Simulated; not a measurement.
## C2H10OSi2 (SMILES C[SiH2]O[SiH2]C): the vertical ionisation energy, rung by rung

C2H10OSi2: 15 atoms, total charge 0, spin state singlet. As SMILES, `C[SiH2]O[SiH2]C`. The shape is that of a PBE0-D4/def2-TZVP optimisation. This is one conformer, not always the lowest.

Quantity: the vertical ionisation energy (to the doublet cation), in eV. The values are calculated.

| level | kind | program | value (eV) | CPU time (all runs) |
| --- | --- | --- | --- | --- |
| SVWN5/6-31G* (spherical functions) | LDA | unnamed code | 9.48 | 29 s |
| PBE/6-31G* (spherical functions) | GGA | unnamed code | 9.40 | 58 s |
| revPBE/6-31G* (spherical functions) | GGA | unnamed code | 9.38 | 59 s |
| B3LYP/6-31G* (spherical functions) | global hybrid | unnamed code | 9.88 | 68 s |
| PBE0/6-31G* (spherical functions) | global hybrid | unnamed code | 9.95 | 77 s |
| wB97X/6-31G* (spherical functions) | range-separated hybrid | unnamed code | 10.41 | 4.2 min |
| CCSD(T)/6-31G* (spherical functions) | coupled cluster or CI | unnamed code | 10.20 | 5 min |
| CCSD/6-31G* (spherical functions) | coupled cluster or CI | unnamed code | 10.31 | 4.1 min |

The values span 9.38 to 10.41 eV. The coupled-cluster rows rest on a doubtful reference here (large T1 or Brueckner and Hartree–Fock orbitals at odds), and rows may lie in different states. CPU times are rough (shared hosts).

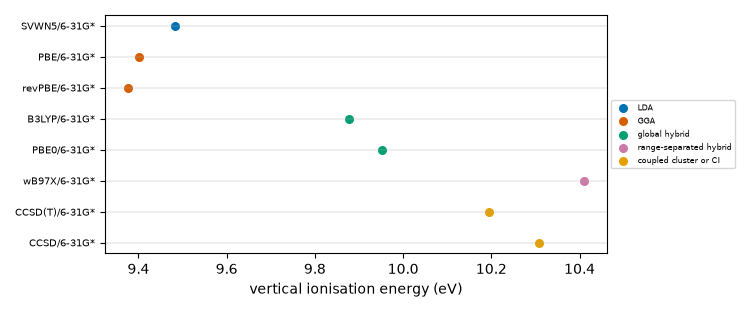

The values of the table, level by level.

Hardware for the timed run behind this: one thread of Arm Neoverse V1. The machine was shared with other jobs. The program was a development build.
